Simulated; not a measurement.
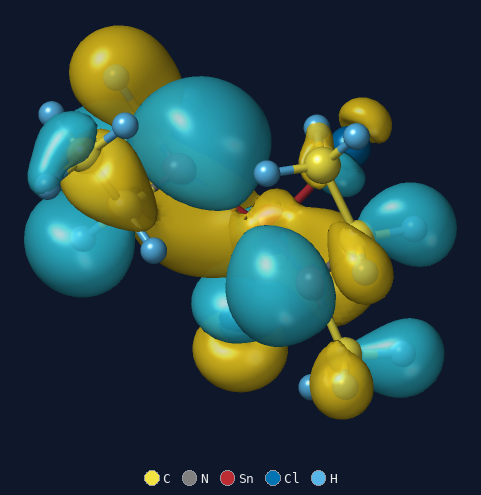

Figure. C6H16Cl2N2Sn (SMILES CC[N](C)[Sn]([Cl])([Cl])[N](C)CC). The HOMO at ±0.05 Å⁻³ᐟ² (yellow and cyan are the two phases), seen at an oblique angle.

Geometry: PBE0-D4/def2-TZVP; core potentials replace the inner electrons of Sn.

Method: RKS PBE0-D4/def2-TZVPP.

```xyz
27

C    -0.7793    2.0035   -0.9422
C    -1.0420    2.2458    0.5273
N    -0.7208    1.1042    1.3679
C    -1.1125    1.3159    2.7478
Sn    1.0233    0.1677    1.0374
Cl    2.8140    1.6172    0.6819
Cl    1.5254   -1.0355    2.9764
N     0.9583   -1.0251   -0.5620
C     2.1996   -1.6414   -0.9841
C    -0.2079   -1.8919   -0.6563
C    -0.6286   -2.1449   -2.0942
H     0.2840    1.8520   -1.1540
H    -1.3238    1.1271   -1.2994
H    -1.0981    2.8691   -1.5260
H    -0.5072    3.1515    0.8568
H    -2.1110    2.4538    0.6714
H    -2.2021    1.4286    2.7971
H    -0.8379    0.4616    3.3673
H    -0.6647    2.2177    3.1908
H     3.0353   -0.9550   -0.8335
H     2.4183   -2.5746   -0.4435
H     2.1662   -1.8730   -2.0534
H    -0.0255   -2.8551   -0.1528
H    -1.0396   -1.4149   -0.1269
H     0.1377   -2.6842   -2.6540
H    -1.5386   -2.7492   -2.1182
H    -0.8241   -1.2012   -2.6082
```

Where does this orbital lie, and at what energy?

By Hirshfeld shares it lies mainly on N8 (about 40 %), N3 (about 15 %), Sn5 (about 5 %) and C9 (about 5 %). Its energy is −6.66 eV.

Cost: the PBE0-D4/def2-TZVPP single point behind this (27 atoms in its input) took 7 s of wall time on one NVIDIA H100 GPU, with 11 threads of AMD EPYC 7R13. Launch command: `dft run in.yaml --threads 11 --pin off --events-out ev --progress --plain --max-ram 174080MiB --backend cuda --devices 0, --max-vram 75GiB`. The host was shared, and the program was a development build.
